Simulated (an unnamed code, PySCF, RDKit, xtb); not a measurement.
# Solving C2H8BSi+, step by step, part 2 of 3

Task: start from the formula C2H8BSi+ (charge +1), draw up candidate structures, narrow them down in stages, and characterise the one that lies lowest at 298.15 K.

xtb, the unnamed code and PySCF; isolated molecules.

### 7 After refinement

```tsv
label	spin	r2SCAN-D4/def2-SVP (kcal/mol)	r2SCAN-D4/def2-SVP, relaxed (kcal/mol)	time	note
c210a	singlet	0.0	0.0	79 s	
c772a	singlet	19.5	4.6	53 s	same minimum as c051ar
c051ar	singlet	2.4	4.6	5.7 s	
c728a	singlet	17.5	9.3	97 s	same minimum as c365a
c365a	singlet	17.2	9.3	68 s	rearranged to [CH3][SiH]1[H][BH][CH2]1 ‡
c387b	singlet	18.7	17.8	37 s
```

‡ marks the bonded skeleton alone, with all bonds drawn single: no Lewis structure was assigned that passes a check against the bond lengths.

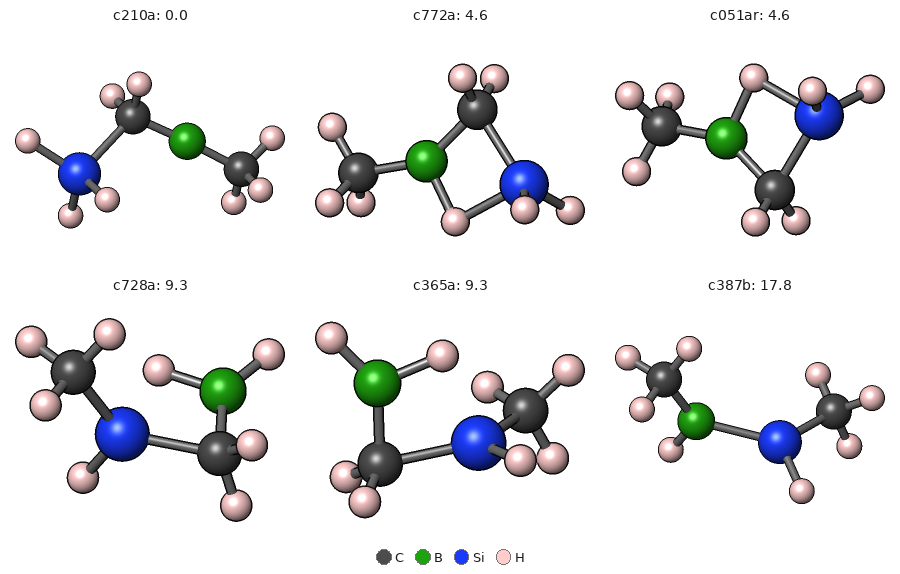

The relaxed structures, with energies at r2SCAN-D4/def2-SVP in kcal/mol.

### 8 Harmonic analysis of the finalists

The lowest few in one piece go on as finalists (c387b drops out). Harmonic vibrations at r2SCAN-D4/def2-SVP test each finalist and give the zero-point energy and the thermal terms. The first, c210a:

input.yaml

```yaml
basis:
  gaussian: {orbitals: def2-SVP}
crystal:
  periodic: [false, false, false]
  atoms:
    - {symbol: C, position_ang: [-1.343102, 0.448780, 1.302255]}
    - {symbol: C, position_ang: [1.165528, 0.913534, -0.152751]}
    - {symbol: B, position_ang: [-0.109471, 0.715434, 0.577532]}
    - {symbol: Si, position_ang: [-1.518084, -1.443391, 1.826311]}
    - {symbol: H, position_ang: [-2.221245, 0.703160, 0.674435]}
    - {symbol: H, position_ang: [-1.383752, 1.056236, 2.229281]}
    - {symbol: H, position_ang: [1.290139, 1.966067, -0.466435]}
    - {symbol: H, position_ang: [2.021280, 0.634794, 0.491803]}
    - {symbol: H, position_ang: [1.194032, 0.271628, -1.054100]}
    - {symbol: H, position_ang: [-1.500441, -2.230696, 0.568365]}
    - {symbol: H, position_ang: [-2.814735, -1.506092, 2.540868]}
    - {symbol: H, position_ang: [-0.352842, -1.748452, 2.693374]}
total_charge: 1
hamiltonian: {xc: r2scan, dispersion: d4}
scf: {lower_state_search: "off"}
phonons: {}
```

On the command line:

```sh
$ dft run input.yaml --threads 2 --pin off --max-ram 4350MiB --events-out events.jsonl --progress --plain --runs-dir runs
```

The program printed, shortened:

```text
Warning: RAYON_NUM_THREADS=2 ignored (pool sized by the plan → 2); use --threads N
Functional definition: r2SCAN
  name "r2SCAN"
[...]
1130 factors; their error is unknown
[...]
mean field -10743.42167082 eV, -394.8134642500 hartree, gradient 3.7e-6 eV, S^2 0.000000; 0 other end points of the search recorded, 0 dependent functions left out
[...]
reference -10743.42168165 eV, -394.8134646478 hartree; 19, 19 occupied and 81, 81 virtual orbitals, 1130 factors
[...]
Atom 11 at    -0.352842    -1.748452     2.693374 Å, force    -0.000223     0.000112    -0.000086 eV/Å
Dipole moment:     0.375274     0.587724    -0.335206 e Å
Vibrations: 41.97 88.73 89.07 268.11 350.28 475.45 558.82 612.18 621.41 763.65 810.67 834.38 898.83 925.09 932.51 961.68 984.52 1246.65 1302.32 1345.71 1350.74 1564.87 2265.97 2290.39 2300.07 3007.62 3020.20 3090.37 3106.57 3119.12 cm⁻¹, zero-point energy 2.431823 eV
Checks for a lower state left out: stability, starts, cluster_reference, orbital_swaps, neighbouring_geometries, increment
```

Wall time 1.8 min (2 threads of Arm Neoverse V2, shared host).

### 9 Zero-point energy and free-energy terms

At 298.15 K and 1 atm, ideal gas, rigid rotor and harmonic oscillator:

```tsv
label	SMILES	spin	point group	lowest mode (cm⁻¹)	zero-point (kcal/mol)	G − E (kcal/mol)
c210a	C[B+]C[SiH3]	singlet	Cs	42	56.1	36.4
c051ar	[CH3][B]1[H][SiH2][CH2]1 ‡	singlet	C1	37	56.7	37.6
c365a	[CH3][SiH]1[H][BH][CH2]1 ‡	singlet	C1	103	57.2	38.3
```

Chiral structures get −RT ln 2 for their mirror image.

‡ marks the bonded skeleton alone, with all bonds drawn single: no Lewis structure was assigned that passes a check against the bond lengths.

### 10 Last filter: a higher level

Single points at CCSD(T)/def2-SVP + MP2/def2-TZVPP - MP2/def2-SVP on the refined geometries decide the order.

c210a, CCSD(T)/def2-SVP:

input.yaml, as its differences from that of step 8:

```diff
@@ -1,3 +1 @@
-basis:
-  gaussian: {orbitals: def2-SVP}
 crystal:
@@ -17,5 +15,8 @@
     - {symbol: H, position_ang: [-0.352842, -1.748452, 2.693374]}
+basis:
+  gaussian:
+    orbitals: def2-SVP
 total_charge: 1
-hamiltonian: {xc: r2scan, dispersion: d4}
-scf: {lower_state_search: "off"}
-phonons: {}
+correlation:
+  method: ccsd_t
+  frozen_orbitals: {B: 1, Si: 5, H: 0, C: 1}
```

On the command line:

```sh
$ dft run input.yaml --threads 2 --pin off --max-ram 4350MiB --events-out events.jsonl --progress --plain --runs-dir runs
```

The program printed, shortened:

```text
Warning: RAYON_NUM_THREADS=2 ignored (pool sized by the plan → 2); use --threads N
Functional definition: HF
  name "HF"
[...]
1019 factors; integrals over basis functions are off by at most 1.3e-3 eV
[...]
mean field -10710.06293866 eV, -393.5875534543 hartree, gradient 3.4e-6 eV, S^2 0.000000; 0 other end points of the search recorded, 0 dependent functions left out
8 core orbitals not correlated: weight in the atoms' cores, before any rotation towards them, 1.000 or more for the frozen orbitals, at most 0.000 for the correlated occupied ones
reference -10710.06293866 eV, -393.5875534543 hartree; 11, 11 occupied and 81, 81 virtual orbitals, 1019 factors
second order -12.14078879 eV of doubles, -0.00000000 eV of singles
cycle   1  -13.27863569 eV  change    -1.1e0 eV  update   8.5e-2
[...]
cycle   9  -13.75341488 eV  change   -7.2e-6 eV  update   1.6e-5
perturbative correction -0.41578941 eV, -0.0152799791 hartree
Total energy: -10724.23214295 eV, -394.1082621079 hartree
```

It took 4.8 s on 2 threads of Arm Neoverse V2, shared host.

### 11 c210a at MP2/def2-TZVPP

input.yaml, as its differences from that of step 10:

```diff
@@ -16,7 +16,4 @@
 basis:
-  gaussian:
-    orbitals: def2-SVP
+  gaussian: {orbitals: def2-TZVPP}
 total_charge: 1
-correlation:
-  method: ccsd_t
-  frozen_orbitals: {B: 1, Si: 5, H: 0, C: 1}
+correlation: {method: mp2, frozen_orbitals: {B: 1, Si: 5, H: 0, C: 1}}
```

On the command line:

```sh
$ dft run input.yaml --threads 2 --pin off --max-ram 4350MiB --events-out events.jsonl --progress --plain --runs-dir runs
```

The program printed, shortened:

```text
Warning: RAYON_NUM_THREADS=2 ignored (pool sized by the plan → 2); use --threads N
[... 2 set-up lines as earlier in the session ...]
[...]
1407 factors; integrals over basis functions are off by at most 9.0e-4 eV
[...]
mean field -10716.00787190 eV, -393.8060257214 hartree, gradient 1.0e-6 eV, S^2 0.000000; 0 other end points of the search recorded, 0 dependent functions left out
8 core orbitals not correlated: weight in the atoms' cores, before any rotation towards them, 1.000 or more for the frozen orbitals, at most 0.000 for the correlated occupied ones
reference -10716.00787190 eV, -393.8060257214 hartree; 11, 11 occupied and 228, 228 virtual orbitals, 1407 factors
second order -14.81564006 eV of doubles, -0.00000000 eV of singles
Total energy: -10730.82351196 eV, -394.3504904512 hartree
```

Run time: 4.2 s. Hardware: 2 threads of Arm Neoverse V2, shared host.

### 12 c051ar at CCSD(T)/def2-SVP

input.yaml

```yaml
crystal:
  periodic: [false, false, false]
  atoms:
    - {symbol: C, position_ang: [0.450559, -1.360290, -1.752665]}
    - {symbol: C, position_ang: [-1.325771, -0.393324, 0.360527]}
    - {symbol: B, position_ang: [-0.087417, -0.817709, -0.416003]}
    - {symbol: Si, position_ang: [2.045065, -1.202357, -0.825762]}
    - {symbol: H, position_ang: [0.096723, -2.373357, -2.011399]}
    - {symbol: H, position_ang: [0.282807, -0.696483, -2.618444]}
    - {symbol: H, position_ang: [2.869883, 0.010450, -1.005441]}
    - {symbol: H, position_ang: [2.604146, -2.385767, -0.139846]}
    - {symbol: H, position_ang: [1.025027, -0.643148, 0.409845]}
    - {symbol: H, position_ang: [-2.250958, -0.522955, -0.219007]}
    - {symbol: H, position_ang: [-1.399199, -0.952201, 1.312346]}
    - {symbol: H, position_ang: [-1.229698, 0.666022, 0.668178]}
basis:
  gaussian:
    orbitals: def2-SVP
total_charge: 1
magnetization:
  spin_polarized: false
correlation:
  method: ccsd_t
  frozen_orbitals: {B: 1, Si: 5, H: 0, C: 1}
```

On the command line:

```sh
$ dft run input.yaml --threads 2 --pin off --max-ram 4350MiB --events-out events.jsonl --progress --plain --runs-dir runs
```

The program printed, shortened:

```text
Warning: RAYON_NUM_THREADS=2 ignored (pool sized by the plan → 2); use --threads N
[... 2 set-up lines as earlier in the session ...]
[...]
1020 factors; integrals over basis functions are off by at most 1.1e-3 eV
[...]
mean field -10709.52779285 eV, -393.5678872087 hartree, gradient 3.4e-6 eV, S^2 0.000000; 0 other end points of the search recorded, 0 dependent functions left out
8 core orbitals not correlated: weight in the atoms' cores, before any rotation towards them, 1.000 or more for the frozen orbitals, at most 0.000 for the correlated occupied ones
reference -10709.52779285 eV, -393.5678872087 hartree; 11, 11 occupied and 81, 81 virtual orbitals, 1020 factors
second order -12.41886036 eV of doubles, -0.00000000 eV of singles
cycle   1  -13.53743191 eV  change    -1.1e0 eV  update   8.4e-2
[...]
cycle   9  -14.00905057 eV  change   -1.0e-6 eV  update   1.5e-5
perturbative correction -0.43493885 eV, -0.0159837079 hartree
Total energy: -10723.97178227 eV, -394.0986940292 hartree
```

It took 4.8 s on 2 threads of Arm Neoverse V2, shared host.

### 13 Free energies and the winner

Energies in kcal/mol from c210a; G adds the thermal terms to the CCSD(T)/def2-SVP + MP2/def2-TZVPP - MP2/def2-SVP energy.

```tsv
label	SMILES	spin	r2SCAN-D4/def2-SVP, relaxed	HF/def2-SVP	MP2/def2-SVP	CCSD(T)/def2-SVP + MP2/def2-TZVPP - MP2/def2-SVP	G	share at equilibrium	T1
c210a	C[B+]C[SiH3]	singlet	0.0	0.0	0.0	0.0	0.0	100.0 %	0.012
c051ar	[CH3][B]1[H][SiH2][CH2]1 ‡	singlet	4.6	12.3	5.9	6.2	7.4	< 0.1 %	0.012
c365a	[CH3][SiH]1[H][BH][CH2]1 ‡	singlet	9.3	14.7	9.7	8.2	10.1	< 0.1 %	0.011
```

‡ marks the bonded skeleton alone, with all bonds drawn single: no Lewis structure was assigned that passes a check against the bond lengths.

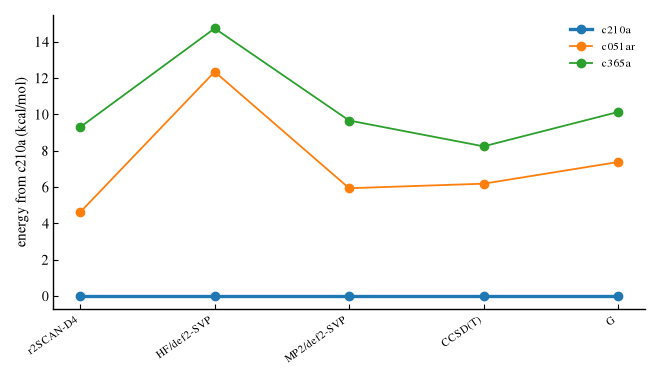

The finalists at each level, measured from c210a.

Lowest found: c210a, `C[B+]C[SiH3]`, a singlet of point group Cs. Bond lengths: C1–B3 1.455 Å, C2–B3 1.483 Å, C1–Si4 1.971 Å, C1–H5 1.109 Å, C1–H6 1.109 Å, C2–H7 1.105 Å, C2–H8 1.107 Å, C2–H9 1.107 Å, Si4–H10 1.484 Å, Si4–H11 1.482 Å, Si4–H12 1.484 Å. Some angles: C1–B3–C2 177.1°, B3–C1–Si4 112.6°, B3–C1–H5 110.3°, B3–C1–H6 110.3°, Si4–C1–H5 107.5°, Si4–C1–H6 107.5°, B3–C2–H7 111.3°, B3–C2–H8 110.1°, B3–C2–H9 110.2°, C1–Si4–H10 106.4°.

```xyz
12

C    -1.3431    0.4488    1.3023
C     1.1655    0.9135   -0.1528
B    -0.1095    0.7154    0.5775
Si   -1.5181   -1.4434    1.8263
H    -2.2212    0.7032    0.6744
H    -1.3838    1.0562    2.2293
H     1.2901    1.9661   -0.4664
H     2.0213    0.6348    0.4918
H     1.1940    0.2716   -1.0541
H    -1.5004   -2.2307    0.5684
H    -2.8147   -1.5061    2.5409
H    -0.3528   -1.7485    2.6934
```

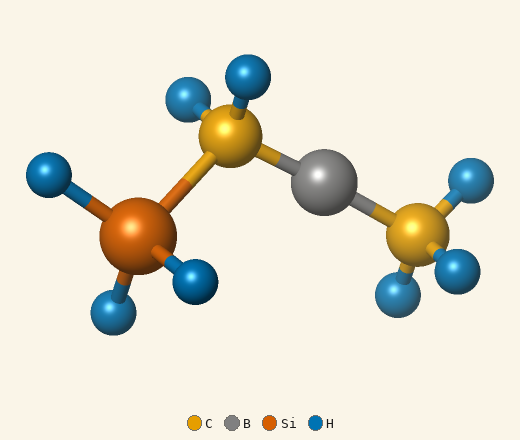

The lowest structure found, seen from a chosen angle (carbon amber, boron grey, silicon orange, hydrogen blue).

### 14 Density, orbitals and dipole (PBE0/def2-TZVPD)

input.yaml

```yaml
crystal:
  periodic: [false, false, false]
  atoms:
    - {symbol: C, position_ang: [-1.343102, 0.448780, 1.302255]}
    - {symbol: C, position_ang: [1.165528, 0.913534, -0.152751]}
    - {symbol: B, position_ang: [-0.109471, 0.715434, 0.577532]}
    - {symbol: Si, position_ang: [-1.518084, -1.443391, 1.826311]}
    - {symbol: H, position_ang: [-2.221245, 0.703160, 0.674435]}
    - {symbol: H, position_ang: [-1.383752, 1.056236, 2.229281]}
    - {symbol: H, position_ang: [1.290139, 1.966067, -0.466435]}
    - {symbol: H, position_ang: [2.021280, 0.634794, 0.491803]}
    - {symbol: H, position_ang: [1.194032, 0.271628, -1.054100]}
    - {symbol: H, position_ang: [-1.500441, -2.230696, 0.568365]}
    - {symbol: H, position_ang: [-2.814735, -1.506092, 2.540868]}
    - {symbol: H, position_ang: [-0.352842, -1.748452, 2.693374]}
basis:
  gaussian:
    orbitals: def2-TZVPD
total_charge: 1
hamiltonian:
  xc: pbe0
output:
  forces: true
  orbitals: {seedname: orbitals}
```

On the command line:

```sh
$ dft run input.yaml --threads 2 --pin off --max-ram 4350MiB --events-out events.jsonl --progress --plain --runs-dir runs
```

The program printed, shortened:

```text
Warning: RAYON_NUM_THREADS=2 ignored (pool sized by the plan → 2); use --threads N
Functional definition: PBE0
  name "PBE0"
[...]
1217 factors; their error is unknown
[...]
mean field -10744.82527329 eV, -394.8650456893 hartree, gradient 1.2e-5 eV, S^2 0.000000; 0 other end points of the search recorded, 0 dependent functions left out
[...]
reference -10744.82530953 eV, -394.8650470209 hartree; 19, 19 occupied and 207, 207 virtual orbitals, 1217 factors
[...]
Atom 7 at     2.021280     0.634794     0.491803 Å, force    -0.209657     0.064092    -0.153154 eV/Å
Atom 8 at     1.194032     0.271628    -1.054100 Å, force    -0.011351     0.151489     0.220432 eV/Å
Atom 9 at    -1.500441    -2.230696     0.568365 Å, force    -0.001477     0.065647     0.097872 eV/Å
Atom 10 at    -2.814735    -1.506092     2.540868 Å, force     0.108040     0.013022    -0.061323 eV/Å
Atom 11 at    -0.352842    -1.748452     2.693374 Å, force    -0.091660     0.027942    -0.068911 eV/Å
Dipole moment:     0.363139     0.569371    -0.324575 e Å
```

It took 6.3 s on 2 threads of Arm Neoverse V2, shared host.

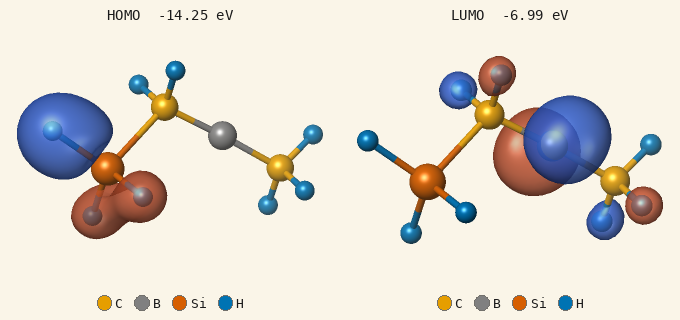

Frontier orbitals of this run, surfaces at ±0.2 Å^-3/2.

### 15 Frequencies after a tight-binding relaxation (GFN2-xTB)

start.xyz

```xyz
12
c210a
C     -1.343102     0.448780     1.302255
C      1.165528     0.913534    -0.152751
B     -0.109471     0.715434     0.577532
Si    -1.518084    -1.443391     1.826311
H     -2.221245     0.703160     0.674435
H     -1.383752     1.056236     2.229281
H      1.290139     1.966067    -0.466435
H      2.021280     0.634794     0.491803
H      1.194032     0.271628    -1.054100
H     -1.500441    -2.230696     0.568365
H     -2.814735    -1.506092     2.540868
H     -0.352842    -1.748452     2.693374
```

On the command line:

```sh
$ xtb start.xyz --gfn 2 --ohess tight --chrg 1
```

The program printed, shortened:

```text
[...]
         ::                     SUMMARY                     ::
         :::::::::::::::::::::::::::::::::::::::::::::::::::::
         :: total energy             -10.855751400491 Eh    ::
         :: gradient norm              0.000105541017 Eh/a0 ::
         :: HOMO-LUMO gap              3.887426980767 eV    ::
         ::.................................................::
         :: SCC energy               -11.025706977823 Eh    ::
         :: -> isotropic ES            0.113669400040 Eh    ::
         :: -> anisotropic ES         -0.009554856051 Eh    ::
         :: -> anisotropic XC          0.001509279363 Eh    ::
         :: -> dispersion             -0.004894224258 Eh    ::
         :: repulsion energy           0.169955577332 Eh    ::
         :: add. restraining           0.000000000000 Eh    ::
         :: total charge               1.000000000000 e     ::
         :::::::::::::::::::::::::::::::::::::::::::::::::::::
[...]
          | TOTAL ENERGY              -10.855751400490 Eh   |
          | TOTAL ENTHALPY            -10.761514664044 Eh   |
          | TOTAL FREE ENERGY         -10.799009553440 Eh   |
          | GRADIENT NORM               0.000105497508 Eh/α |
[...]
```

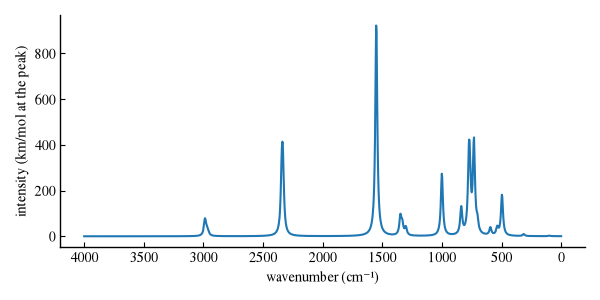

Harmonic infrared spectrum, unscaled, lines broadened by 10 cm⁻¹.

[end of part 2 of 3]
